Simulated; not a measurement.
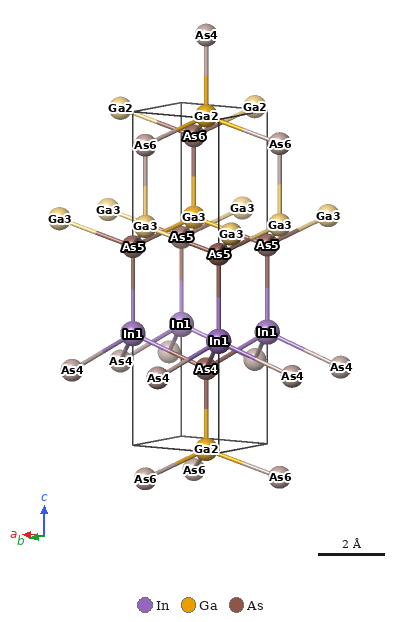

The structure as given in the input (ball-and-stick view of the cell of the calculation, seen at an oblique angle; neighbours outside the cell are drawn fainter; atoms are numbered from 1 in the order of the input). An atom can appear more than once, as a periodic image.

**Geometry relaxation of InGa₂As₃ (part 1 of 2)**

The run: geometry relaxation of InGa₂As₃ (P3m1, 6 atoms in the cell). Method and program: DFT PBE, scalar-relativistic, plane waves, PAW, no spin polarisation.

The structure was made by a generator, so it may or may not be a known phase. Figures and captions count atoms from 1; the log counts them from 0 in places.

### What the program printed
```
band count auto-derived: 52 (N_el = 84.0; filled up to band 42; 51 by the electrons, moments and atoms)
Engine: dft, aarch64-unknown-linux-gnu
Pseudopotentials: kind: paw
Pseudopotential: In, paw, valence charge 13, recommended cutoff 420 eV (normal), In.paw
Pseudopotential: Ga, paw, valence charge 13, recommended cutoff 420 eV (normal), Ga.paw
Pseudopotential: As, paw, valence charge 15, recommended cutoff 420 eV (normal), As.paw
Functional definition: PBE
  parameter kappa = 0.804
  parameter beta = 0.06672455060314922
  exchange = pbe_x(kappa = kappa, mu = beta*pi^2/3)
  correlation = pbe_c(beta = beta)
Crystal: 6 atoms, lattice volume = 153.953 Å³
Basis set: ecut = 420 eV, 2969 PW (Γ), exchange–correlation on 60×60×144 points (8 copies of the dense FFT grid, shifted against one another)
Bands: 52, of which v1, the nominal top of the filled ones, is band 42 counted from 1 (41 counted from 0)
Symmetry: 6 space group operations
Space group: P3m1 (ITA 156), of the structure as read, at distance tolerance 5.4e-5 Å
k-points: 69 of 576 (time reversal used)
Non-local potential: In, projectors of the file, l = 0: 2, l = 1: 2, l = 2: 2, l = 3: 2
Non-local potential: Ga, projectors of the file, l = 0: 2, l = 1: 2, l = 2: 3, l = 3: 1
Non-local potential: As, projectors of the file, l = 0: 2, l = 1: 2, l = 2: 3, l = 3: 1
PAW form: soft (Blöchl's): semilocal exchange-correlation on the pseudo side does not see the compensation charge
PAW one-centre angular grid: In, 590 points (default); XC on 64 Gauss nodes
PAW one-centre angular grid: Ga, 590 points (default); XC on 64 Gauss nodes
PAW one-centre angular grid: As, 590 points (default); XC on 64 Gauss nodes
Initial density: superposition of atomic densities (neutral atoms: chi_scale 0, normalization atom), corrected by the library's trained network
Initial wavefunctions: pseudopotential atomic-orbital guess
Functional: x = pbe(κ = 0.804, μ = 0.2195149727645171), c = pbe(β = 0.06672455060314922)
SCF iter   1: F=—  HF=-27734.048774 eV  |F-HF|=—  |Δ(HF+E_count)|=         —  Δρ=2.22e-3  dr2=2.69e-2  ethr=1.77e-3  ⟨swp⟩=6.8  Hψ=13252  notcnv=0
preconditioner: auto → Resta (q_TF=auto, 2.466 Å⁻¹)  ε∞=3.3  [insulator: Δε(μ)=0.533 eV  Ē_g=14.448 eV  σ=0.150 eV  W_gap=0.71  n_scr=38 (ndim 8)  ℏωp=22.0 eV  f_vac=0.109  D(μ)=0.12/eV (n_scr^D=0)  ε∞_Penn≈3.3]
SCF iter   2: F=—  HF=-27734.040500 eV  |F-HF|=—  |Δ(HF+E_count)|=   8.27e-3  Δρ=1.18e-3  dr2=3.21e-3  ethr=3.20e-5  ⟨swp⟩=2.6  Hψ=5913  notcnv=0
SCF iter   3: F=—  HF=-27734.039938 eV  |F-HF|=—  |Δ(HF+E_count)|=   5.62e-4  Δρ=4.96e-4  dr2=6.85e-4  ethr=3.83e-6  ⟨swp⟩=2.0  Hψ=5433  notcnv=0
SCF iter   4: F=—  HF=-27734.039913 eV  |F-HF|=—  |Δ(HF+E_count)|=   2.56e-5  Δρ=2.28e-4  dr2=1.44e-4  ethr=8.15e-7  ⟨swp⟩=2.0  Hψ=5430  notcnv=0
SCF iter   5: F=—  HF=-27734.039965 eV  |F-HF|=—  |Δ(HF+E_count)|=   5.23e-5  Δρ=9.08e-5  dr2=2.08e-5  ethr=1.72e-7  ⟨swp⟩=2.0  Hψ=5436  notcnv=0
SCF iter   6: F=—  HF=-27734.040016 eV  |F-HF|=—  |Δ(HF+E_count)|=   5.11e-5  Δρ=2.69e-5  dr2=1.97e-6  ethr=2.47e-8  ⟨swp⟩=2.0  Hψ=5485  notcnv=0
SCF iter   7: F=—  HF=-27734.040018 eV  |F-HF|=—  |Δ(HF+E_count)|=   2.05e-6  Δρ=1.08e-5  dr2=2.26e-7  ethr=2.34e-9  ⟨swp⟩=2.0  Hψ=6149  notcnv=0
SCF iter   8: F=-27734.040019 eV  HF=-27734.040019 eV  |F-HF|=1.39e-8  |Δ(HF+E_count)|=   4.88e-7  Δρ=3.04e-6  dr2=2.29e-8  ethr=1.19e-10  ⟨swp⟩=6.7  Hψ=15322  notcnv=0
SCF 1 converged in 8 iterations: F = -27734.040019 eV  dr2 = 2.29e-8
  greatest PAW one-centre occupation: 0.999 electrons in one spin orbital (limit 2), on the As atom at site 5 (counted from 0), in its partial waves of l = 2
relax step   1: F+E_penalty+E_count = -27734.04001853 eV  Δ(F+E_penalty+E_count) = +0.000e0 eV  max|allowed force component| = 1.025e-2 eV/Å  Δτ_max = 0.0000 Å  P = +0.035 GPa  Ω = 153.953 Å³  (8 SCF iters, dr2 threshold 1.00e-7 eV, accepted)
Crystal: 6 atoms, lattice volume = 154.054 Å³
Initial density: handed on by an earlier stage of this run
Initial wavefunctions: those handed on with the density
iter 1 solved again at ethr=3.56e-8 eV; its pass at ethr=3.10e-3 eV (dr2=2.99e-5 eV) is discarded
SCF iter   1: F=—  HF=-27734.039991 eV  |F-HF|=—  |Δ(HF+E_count)|=         —  Δρ=1.52e-4  dr2=3.07e-5  ethr=3.56e-8  ⟨swp⟩=2.1  Hψ=14752  notcnv=0
preconditioner: auto → Resta (q_TF=auto, 2.466 Å⁻¹)  ε∞=3.3  [insulator: Δε(μ)=0.469 eV  Ē_g=14.430 eV  σ=0.150 eV  W_gap=0.65  n_scr=38 (ndim 8)  ℏωp=22.0 eV  f_vac=0.099  D(μ)=0.13/eV (n_scr^D=0)  ε∞_Penn≈3.3]
SCF iter   2: F=—  HF=-27734.040013 eV  |F-HF|=—  |Δ(HF+E_count)|=   2.16e-5  Δρ=7.57e-5  dr2=5.29e-6  ethr=3.56e-8  ⟨swp⟩=2.0  Hψ=4117  notcnv=0
SCF iter   3: F=—  HF=-27734.040011 eV  |F-HF|=—  |Δ(HF+E_count)|=   1.85e-6  Δρ=2.25e-5  dr2=8.74e-7  ethr=6.30e-9  ⟨swp⟩=2.2  Hψ=4658  notcnv=0
SCF iter   4: F=—  HF=-27734.040011 eV  |F-HF|=—  |Δ(HF+E_count)|=   1.19e-8  Δρ=5.83e-6  dr2=6.67e-8  ethr=1.04e-9  ⟨swp⟩=2.0  Hψ=6323  notcnv=0
SCF iter   5: F=—  HF=-27734.040011 eV  |F-HF|=—  |Δ(HF+E_count)|=   4.36e-9  Δρ=2.94e-6  dr2=1.35e-8  ethr=7.94e-11  ⟨swp⟩=2.0  Hψ=6490  notcnv=0
SCF iter   6: F=-27734.040011 eV  HF=-27734.040011 eV  |F-HF|=2.11e-9  |Δ(HF+E_count)|=   5.71e-9  Δρ=1.03e-6  dr2=2.16e-9  ethr=7.81e-12  ⟨swp⟩=4.0  Hψ=11597  notcnv=0
SCF 2 converged in 6 iterations: F = -27734.040011 eV  dr2 = 2.16e-9
  greatest PAW one-centre occupation: 0.999 electrons in one spin orbital (limit 2), on the As atom at site 3 (counted from 0), in its partial waves of l = 2
relax step   2: F+E_penalty+E_count = -27734.04001093 eV  Δ(F+E_penalty+E_count) = +7.604e-6 eV  max|allowed force component| = 8.908e-3 eV/Å  Δτ_max = 0.0021 Å  P = -0.008 GPa  Ω = 154.054 Å³  energy of the carried Pulay correction = -2.058e-5 eV  (6 SCF iters, dr2 threshold 6.56e-9 eV, accepted)
Crystal: 6 atoms, lattice volume = 154.044 Å³
iter 1 solved again at ethr=7.53e-9 eV; its pass at ethr=3.10e-3 eV (dr2=6.33e-6 eV) is discarded
SCF iter   1: F=—  HF=-27734.040003 eV  |F-HF|=—  |Δ(HF+E_count)|=         —  Δρ=7.10e-5  dr2=6.44e-6  ethr=7.53e-9  ⟨swp⟩=2.5  Hψ=14085  notcnv=0
preconditioner: auto → Resta (q_TF=auto, 2.466 Å⁻¹)  ε∞=3.3  [insulator: Δε(μ)=0.471 eV  Ē_g=14.431 eV  σ=0.150 eV  W_gap=0.65  n_scr=38 (ndim 8)  ℏωp=22.0 eV  f_vac=0.099  D(μ)=0.13/eV (n_scr^D=0)  ε∞_Penn≈3.3]
SCF iter   2: F=—  HF=-27734.040027 eV  |F-HF|=—  |Δ(HF+E_count)|=   2.40e-5  Δρ=3.61e-5  dr2=1.25e-6  ethr=7.53e-9  ⟨swp⟩=2.0  Hψ=3815  notcnv=0
SCF iter   3: F=—  HF=-27734.040027 eV  |F-HF|=—  |Δ(HF+E_count)|=   2.38e-7  Δρ=1.00e-5  dr2=1.91e-7  ethr=1.49e-9  ⟨swp⟩=2.6  Hψ=5118  notcnv=0
SCF iter   4: F=—  HF=-27734.040027 eV  |F-HF|=—  |Δ(HF+E_count)|=   2.27e-8  Δρ=2.65e-6  dr2=1.32e-8  ethr=2.27e-10  ⟨swp⟩=2.0  Hψ=6239  notcnv=0
SCF iter   5: F=-27734.040026 eV  HF=-27734.040026 eV  |F-HF|=5.93e-10  |Δ(HF+E_count)|=   1.63e-9  Δρ=1.29e-6  dr2=2.54e-9  ethr=5.90e-12  ⟨swp⟩=4.0  Hψ=12580  notcnv=0
SCF 3 converged in 5 iterations: F = -27734.040026 eV  dr2 = 2.54e-9
relax step   3: F+E_penalty+E_count = -27734.04002650 eV  Δ(F+E_penalty+E_count) = -1.557e-5 eV  max|allowed force component| = 6.523e-4 eV/Å  Δτ_max = 0.0011 Å  P = -0.001 GPa  Ω = 154.044 Å³  energy of the carried Pulay correction = -1.843e-5 eV  (5 SCF iters, dr2 threshold 4.96e-9 eV, accepted)
Initial wavefunctions: pseudopotential atomic-orbital guess (no wavefunctions were taken with the density)
iter 1 solved again at ethr=4.01e-7 eV; its pass at ethr=3.10e-3 eV (dr2=3.37e-4 eV) is discarded
SCF iter   1: F=—  HF=-27734.039809 eV  |F-HF|=—  |Δ(HF+E_count)|=         —  Δρ=6.55e-5  dr2=1.40e-7  ethr=4.01e-7  ⟨swp⟩=2.1  Hψ=20406  notcnv=0
eigensolver tolerance schedule: the retry pair's looser diagonalisation over-reported the residual by 2400.71 of it (diagonalisation noise at 0.45 of the residual, at the tolerance the schedule requests for it); recorded, not acted on — ethr = c·dr2/N_el stays at c = 1.0e-1
preconditioner: auto → Resta (q_TF=auto, 2.466 Å⁻¹)  ε∞=3.3  [insulator: Δε(μ)=0.472 eV  Ē_g=14.431 eV  σ=0.150 eV  W_gap=0.65  n_scr=38 (ndim 8)  ℏωp=22.0 eV  f_vac=0.099  D(μ)=0.13/eV (n_scr^D=0)  ε∞_Penn≈3.3]
SCF iter   2: F=—  HF=-27734.039991 eV  |F-HF|=—  |Δ(HF+E_count)|=   1.82e-4  Δρ=3.31e-5  dr2=3.66e-8  ethr=1.67e-10  ⟨swp⟩=2.4  Hψ=6484  notcnv=0
SCF iter   3: F=—  HF=-27734.040044 eV  |F-HF|=—  |Δ(HF+E_count)|=   5.21e-5  Δρ=2.00e-6  dr2=2.92e-9  ethr=4.35e-11  ⟨swp⟩=2.0  Hψ=5496  notcnv=0
SCF iter   4: F=—  HF=-27734.040044 eV  |F-HF|=—  |Δ(HF+E_count)|=   5.31e-8  Δρ=3.72e-7  dr2=1.53e-10  ethr=3.48e-12  ⟨swp⟩=2.0  Hψ=5765  notcnv=0
SCF iter   5: F=—  HF=-27734.040044 eV  |F-HF|=—  |Δ(HF+E_count)|=   2.11e-9  Δρ=1.33e-7  dr2=4.31e-11  ethr=1.00e-12  ⟨swp⟩=1.0  Hψ=3588  notcnv=0
SCF iter   6: F=—  HF=-27734.040044 eV  |F-HF|=—  |Δ(HF+E_count)|=  1.06e-10  Δρ=5.16e-8  dr2=6.72e-12  ethr=1.00e-12  ⟨swp⟩=1.0  Hψ=3588  notcnv=0
SCF iter   7: F=-27734.040044 eV  HF=-27734.040044 eV  |F-HF|=7.28e-12  |Δ(HF+E_count)|=  3.64e-12  Δρ=3.26e-8  dr2=9.53e-13  ethr=1.00e-12  ⟨swp⟩=5.1  Hψ=13897  notcnv=0
SCF 4 converged in 7 iterations: F = -27734.040044 eV  dr2 = 9.53e-13
relax step   4: F+E_penalty+E_count = -27734.04004357 eV  Δ(F+E_penalty+E_count) = -1.707e-5 eV  max|allowed force component| = 6.470e-4 eV/Å  Δτ_max = 0.0000 Å  P = -0.001 GPa  Ω = 154.044 Å³  stress off target by 1.74e-3 GPa  SCF on the basis re-selected at this cell (its energy is not comparable with the rows above)  (7 SCF iters)
```

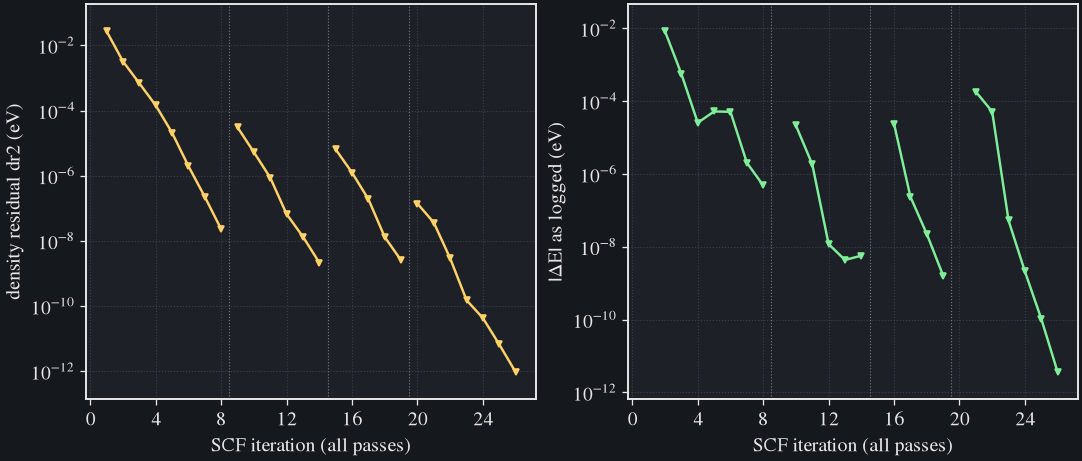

Convergence of the self-consistent field: density residual dr2 and size of the energy change against the SCF iteration. The dotted lines part the SCF passes of the relaxation: geometry steps, rejected trials and re-solves on a re-selected basis. The passes take 8, 6, 5 and 7 iterations.

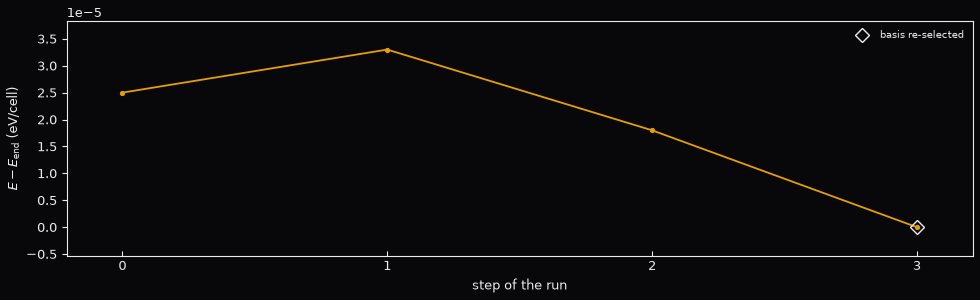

Progress of the relaxation, step by step (the first geometry is step 0 here and step 1 in the log). No atom moves by more than 0.005 Å relative to the cell. After 2 geometry steps the energy has fallen by next to nothing (0.0 meV per cell of the calculation). Largest force component: 0.01 eV/Å at the start, 0.00065 eV/Å at the end. The pressure goes from 0.03 to 0.00 GPa. A last SCF at the same geometry on a re-selected plane-wave basis shifts the energy by next to nothing (0.0 meV per cell of the calculation).

Timing: the PBE cell relaxation behind this (6 atoms in its input) took 60 s (wall time) on 4 threads of Arm Neoverse V2, with a peak memory of 0.77 GiB. Launch command: `dft run input.yaml --threads 4 --pin off --max-ram 8192MiB --backend cpu --events-out ev --progress --plain --runs-dir out`. The host was shared, and the program was a development build.
